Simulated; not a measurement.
# Layer-resolved density of states of Ba/Hf(0001)

The density of states of Ba/Hf(0001), projected onto the atoms of each layer (PBE, 6 × 6 k-points in the plane). Symbols along the top name the layers, the dashed line is the Fermi level. The brightest or darkest 1 % of values share one colour.

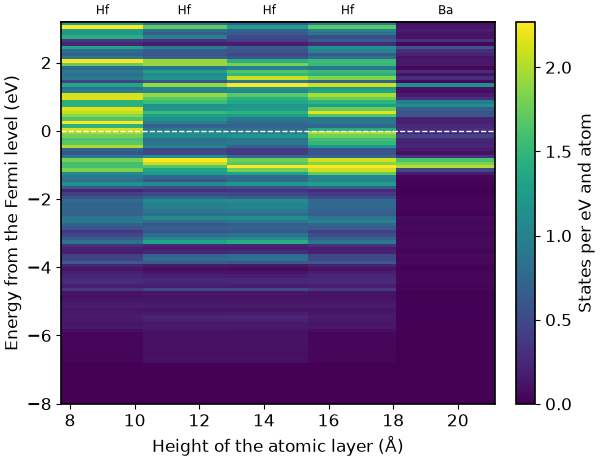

Within 1 eV of the Fermi level the Hf layer at 9.0 Å has the most states, 1.67 per eV and atom, and the Ba layer at 19.6 Å (one atom a cell, where full layers have four) the fewest, 0.53. There is one Ba atom to 35.5 Å² of surface. Ba sits on the upper face alone, in fcc hollows; whether it would rather sit elsewhere isn't told here. The lower face is bare. Only some of the empty bands were computed, so the map stops below the last of them and may lack states near its top. Spin–orbit coupling is left out.

The run (relaxation of atoms and DOS, PBE, BaHf16, 17 atoms, k-mesh 6×6×1, cutoff 420 eV) took 9 min on 4 threads of Arm Neoverse V1, shared host.
